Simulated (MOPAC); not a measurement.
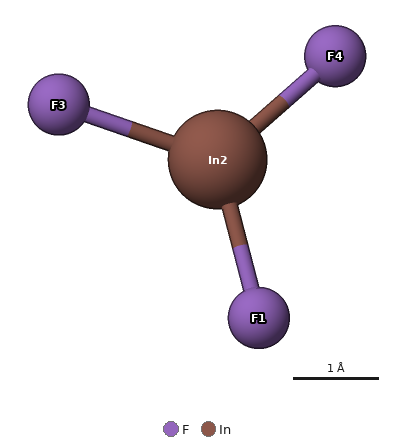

**Figure 1.** The structure (ball-and-stick view, seen at a tilt; atoms are numbered from 1 in the order of the input). Sticks mark near contacts.

# Frequency calculation, with input and output: InF3

- system: InF3
- method: AM1, closed shell (MOPAC 23.2.5)

The geometry was optimised with AM1.

Input file (run.mop):
```
AM1 FORCE THERMO(200,600,200) THREADS=1 AUX(PRECISION=6)
F3In

F     -1.362163 1    -0.389782 1     1.407036 1
In     0.010045 1    -0.023227 1    -0.000618 1
F      1.837182 1    -0.821372 1     0.152281 1
F     -0.444838 1     1.141675 1    -1.561043 1
```

Run on 1 thread of Arm Neoverse N1, 98 GiB of memory available, shared host.

Command:
```bash
mopac run.mop
```

Log:
```
MOPAC v23.2.5
AM1 CALCULATION RESULTS

 *  AM1        - The AM1 Hamiltonian to be used
 *  FORCE      - FORCE CALCULATION SPECIFIED
 *  THREADS=1  - MULTI-THREADING NOT USED
 *  AUX        - OUTPUT AUXILIARY INFORMATION
 *  THERMO     - THERMODYNAMIC QUANTITIES TO BE CALCULATED
AM1 FORCE THERMO(200,600,200) THREADS=1 AUX(PRECISION=6)
 F3In

   ATOM   CHEMICAL          X               Y               Z
  NUMBER   SYMBOL      (ANGSTROMS)     (ANGSTROMS)     (ANGSTROMS)

     1       F         -1.36216300  *  -0.38978200  *   1.40703600  *
     2      In          0.01004500  *  -0.02322700  *  -0.00061800  *
     3       F          1.83718200  *  -0.82137200  *   0.15228100  *
     4       F         -0.44483800  *   1.14167500  *  -1.56104300  *

          CARTESIAN COORDINATES

    NO.       ATOM           X           Y           Z

     1         F         -1.3622     -0.3898      1.4070
     2        In          0.0100     -0.0232     -0.0006
     3         F          1.8372     -0.8214      0.1523
     4         F         -0.4448      1.1417     -1.5610

           Empirical Formula: F3 In  =     4 atoms

      MOLECULAR POINT GROUP   :   D3h

      RHF CALCULATION, NO. OF DOUBLY OCCUPIED LEVELS = 12

          HEAT OF FORMATION =     -62.030901 KCALS/MOLE

          CARTESIAN COORDINATE DERIVATIVES

   NUMBER  ATOM         X            Y            Z

     1       F      0.004061    -0.000222    -0.000740
     2      In     -0.002661     0.000346     0.002219
     3       F     -0.000607    -0.000797    -0.000740
     4       F     -0.000793     0.000673    -0.000739

 DIPOLE           X         Y         Z       TOTAL
 POINT-CHG.     0.000     0.000     0.000     0.000
 HYBRID        -0.000     0.000    -0.000     0.000
 SUM            0.000     0.000     0.000     0.000

          GRADIENT NORM =   0.00569

          MOLECULAR WEIGHT =  171.82

          ROTATIONAL CONSTANTS IN CM(-1)

          A =    0.14793184   B =    0.14792744   C =    0.07396482

           PRINCIPAL MOMENTS OF INERTIA IN UNITS OF 10**(-40)*GRAM-CM**2

          A =      189.2274   B =      189.2330   C =      378.4603

          ORIENTATION OF MOLECULE IN FORCE CALCULATION

    NO.       ATOM         X         Y         Z

     1          F      -1.9997    0.0000    0.0000
     2         In       0.0000    0.0000    0.0000
     3          F       0.9999    1.7318    0.0000
     4          F       0.9998   -1.7318   -0.0002

    FIRST DERIVATIVES WILL BE USED IN THE CALCULATION OF SECOND DERIVATIVES

          ESTIMATED TIME TO COMPLETE CALCULATION =        0.00 SECONDS

    FOR POINT-GROUP D3h  THERE ARE  12 UNIQUE SYMMETRY FUNCTIONS.

 STEP:   1 TIME =     0.01 SECS, INTEGRAL =      0.01 TIME LEFT: 172799.99
 STEP:   2 TIME =     0.01 SECS, INTEGRAL =      0.02 TIME LEFT: 172799.98
 STEP:   3 TIME =     0.00 SECS, INTEGRAL =      0.02 TIME LEFT: 172799.98
 STEP:   4 TIME =     0.01 SECS, INTEGRAL =      0.02 TIME LEFT: 172799.98
 STEP:   5 TIME =     0.01 SECS, INTEGRAL =      0.03 TIME LEFT: 172799.97
 STEP:   6 TIME =     0.00 SECS, INTEGRAL =      0.03 TIME LEFT: 172799.97
 STEP:   7                       INTEGRAL =      0.03 TIME LEFT: 172799.97
 STEP:   8                       INTEGRAL =      0.03 TIME LEFT: 172799.97
 STEP:   9                       INTEGRAL =      0.03 TIME LEFT: 172799.97
 STEP:  10                       INTEGRAL =      0.03 TIME LEFT: 172799.97
 STEP:  11                       INTEGRAL =      0.03 TIME LEFT: 172799.97
 STEP:  12                       INTEGRAL =      0.03 TIME LEFT: 172799.97

(To convert to Hartree/Bohr^2, multiply by (10^(-21) x N x a0^2)/(4.184 x 627.51) =  0.0642)

           FORCE MATRIX IN MILLIDYNES/ANGSTROM

                  F  1      In  2       F  3       F  4
 ------------------------------------------------------
     F    1   2.606109
    In    2   2.672186   5.998021
     F    3   0.062855   2.666823   2.606109
     F    4   0.061935   2.665311   0.062855   2.606109

          HEAT OF FORMATION =     -62.030901 KCALS/MOLE

          ZERO POINT ENERGY       2.682 KCAL/MOL

           NORMAL COORDINATE ANALYSIS (Total motion = 1 Angstrom)

   Root No.       1         2         3         4         5         6

                 1 A2"     1 E'      1 E'      1 A1'     2 E'      2 E'

                  95.0     108.7     108.7     479.2     542.2     542.2

           1   -0.0000    0.0184   -0.1017    0.3333    0.4425   -0.0654
           2    0.0000    0.4381    0.0825   -0.0000    0.0019    0.0141
           3   -0.2860    0.0000    0.0000   -0.0000    0.0000    0.0000
           4    0.0000    0.0155   -0.0857   -0.0000   -0.1131    0.0167
           5   -0.0000   -0.0840   -0.0158    0.0000   -0.0158   -0.1199
           6    0.1420   -0.0000    0.0000   -0.0000    0.0000   -0.0000
           7   -0.0000   -0.2889    0.2659   -0.1667    0.1466    0.1790
           8    0.0000    0.0777   -0.2310   -0.2887    0.2326    0.3277
           9   -0.2860    0.0000   -0.0000   -0.0000   -0.0000    0.0000
          10   -0.0000    0.1768    0.3536   -0.1667    0.0947   -0.2147
          11    0.0000   -0.0082    0.2441    0.2887   -0.1391    0.3826
          12   -0.2860    0.0000   -0.0000    0.0000   -0.0000    0.0001

           MASS-WEIGHTED COORDINATE ANALYSIS (NORMAL COORDINATES)

   Root No.       1         2         3         4         5         6

                 1 A2"     1 E'      1 E'      1 A1'     2 E'      2 E'

                  95.0     108.7     108.7     479.2     542.2     542.2

           1   -0.0000    0.0298   -0.1671    0.5774    0.7204   -0.0910
           2    0.0000    0.7338    0.1307   -0.0000    0.0027    0.0217
           3   -0.4720    0.0000    0.0000   -0.0000    0.0000    0.0000
           4    0.0000    0.0616   -0.3458   -0.0000   -0.4528    0.0572
           5   -0.0000   -0.3458   -0.0616    0.0000   -0.0572   -0.4528
           6    0.5760   -0.0000    0.0000   -0.0000    0.0000   -0.0000
           7   -0.0000   -0.4807    0.4391   -0.2887    0.2346    0.2777
           8    0.0000    0.1276   -0.3797   -0.5000    0.3715    0.5075
           9   -0.4720    0.0000   -0.0001   -0.0000   -0.0000    0.0000
          10   -0.0000    0.2995    0.5781   -0.2887    0.1582   -0.3273
          11    0.0000   -0.0113    0.4005    0.5000   -0.2336    0.5840
          12   -0.4720    0.0000   -0.0000    0.0000   -0.0000    0.0001

          DESCRIPTION OF VIBRATIONS

 VIBRATION          1    1A2"        ATOM PAIR     ENERGY CONTRIBUTION    RADIAL
 FREQUENCY            95.00         In2 -- F 3         +33.3% ( 55.8%)      0.0%
 TRANSITION DIPOLE   2.3089         In2 -- F 4         +33.3% ( 55.8%)      0.0%
 TRAVEL (Ang.)       0.2143         F 1 -- In2         +33.3% ( 55.8%)      0.0%
 REDUCED MASS       15.4631
 EFFECTIVE MASS     41.8270
 FORCE CONSTANT      0.0822

 VIBRATION          3    1E'         ATOM PAIR     ENERGY CONTRIBUTION    RADIAL
 FREQUENCY           108.72         In2 -- F 4         +50.5% (106.0%)      0.4%
 TRANSITION DIPOLE   1.6337         In2 -- F 3         +37.1% ( 90.9%)      1.9%
 TRAVEL (Ang.)       0.2687         F 1 -- In2         +12.3% ( 52.4%)     46.4%
 REDUCED MASS        8.5919
 EFFECTIVE MASS     52.2893
 FORCE CONSTANT      0.0598

 VIBRATION          4    1A1'        ATOM PAIR     ENERGY CONTRIBUTION    RADIAL
 FREQUENCY           479.23         F 1 -- In2         +33.3% ( 58.0%)    100.0%
 TRANSITION DIPOLE   0.0000         In2 -- F 3         +33.3% ( 58.0%)    100.0%
 TRAVEL (Ang.)       0.1491         In2 -- F 4         +33.3% ( 58.0%)    100.0%
 REDUCED MASS        6.3328
 EFFECTIVE MASS     18.9984
 FORCE CONSTANT      0.8569

 VIBRATION          6    2E'         ATOM PAIR     ENERGY CONTRIBUTION    RADIAL
 FREQUENCY           542.22         In2 -- F 4         +53.8% ( 76.4%)     97.2%
 TRANSITION DIPOLE   1.8279         In2 -- F 3         +41.2% ( 66.8%)     91.4%
 TRAVEL (Ang.)       0.1067         F 1 -- In2          +5.1% ( 23.4%)      8.9%
 REDUCED MASS       10.9297
 EFFECTIVE MASS     32.3384
 FORCE CONSTANT      1.8933

      SYMMETRY NUMBER FOR POINT-GROUP D3h =  6

          SYSTEM IS A GROUND STATE

 F3In

          MOLECULE IS NOT LINEAR

          THERE ARE  6 GENUINE VIBRATIONS IN THIS SYSTEM
          THIS THERMODYNAMICS CALCULATION IS LIMITED TO
          MOLECULES WHICH HAVE NO INTERNAL ROTATIONS

                    CALCULATED THERMODYNAMIC PROPERTIES
                                          *
   TEMP. (K)   PARTITION FUNCTION   H.O.F.    ENTHALPY  HEAT CAPACITY ENTROPY
                                   KCAL/MOL   CAL/MOLE    CAL/K/MOL  CAL/K/MOL

 298.00  VIB.     0.2105D+02                  1761.7037     9.4450    11.9663
         ROT.     0.2189D+05                   888.2803     2.9808    22.8402
         INT.     0.4607D+06                  2649.9840    12.4258    34.8065
         TRA.     0.2177D+28                  1480.4672     4.9680    41.3291
         TOT.                      -62.031    4130.4512    17.3938    76.1357

 200.00  VIB.     0.7383D+01                   910.1929     7.7657     8.5237
         ROT.     0.1203D+05                   596.1613     2.9808    21.6516
         INT.     0.8884D+05                  1506.3542    10.7465    30.1752
         TRA.     0.1197D+28                   993.6021     4.9680    39.3480
         TOT.                      -63.661    2499.9563    15.7145    69.5232

 400.00  VIB.     0.5456D+02                  2777.5396    10.3749    14.8913
         ROT.     0.3404D+05                  1192.3226     2.9808    23.7177
         INT.     0.1857D+07                  3969.8621    13.3557    38.6090
         TRA.     0.3386D+28                  1987.2043     4.9680    42.7916
         TOT.                      -60.204    5957.0664    18.3237    81.4006

 600.00  VIB.     0.2578D+03                  4945.8274    11.1717    19.2763
         ROT.     0.6253D+05                  1788.4838     2.9808    24.9263
         INT.     0.1612D+08                  6734.3113    14.1525    44.2026
         TRA.     0.6220D+28                  2980.8064     4.9680    44.8060
         TOT.                      -56.446    9715.1176    19.1205    89.0086

   *: NOTE: HEATS OF FORMATION ARE RELATIVE TO THE
            ELEMENTS IN THEIR STANDARD STATE AT 298K
              (=  Standard Enthalpy of Formation).

            Hvib:  Zero-point energy is not included.
                   frequencies of less than zero cm-1 are not included.
            Hrot = (3/2)RT
            Htra = (3/2)RT + pV = (5/2)RT

            Heat capacity is Cp, not Cv

           FORCE CONSTANT IN CARTESIAN COORDINATES (Millidynes/A)

    ATOM   CHEMICAL       X               Y               Z
   NUMBER   SYMBOL  FORCE CONSTANT  FORCE CONSTANT  FORCE CONSTANT

      1       F        2.596005        0.075523        0.024115
      2      In        4.242199        4.242199        0.202521
      3       F        0.705654        1.965873        0.024115
      4       F        0.705632        1.965895        0.024115

 *                    *
 * JOB ENDED NORMALLY *
 *                    *

 TOTAL JOB TIME:             0.05 SECONDS

 == MOPAC DONE ==
```

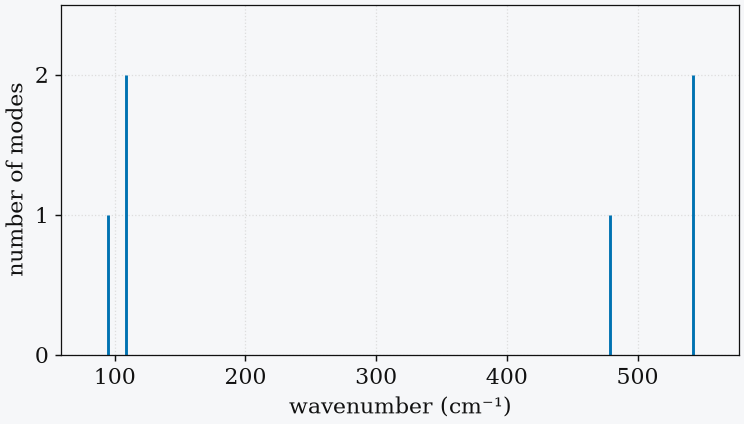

**Figure 2.** Harmonic vibrational wavenumbers from the force constants; neighbouring modes closer than 3 cm⁻¹ are counted in one stick. 6 modes from 95 to 542 cm⁻¹, none imaginary.

Key numbers:

```tsv
quantity	value
outcome	converged
heat of formation	−62.03 kcal/mol
basis functions	16
zero-point energy	0.004274 hartree
wavenumbers, lowest and highest	95 and 542 cm⁻¹
peak memory	0.072 GiB
```

MOPAC's energies along a path are heats of formation.
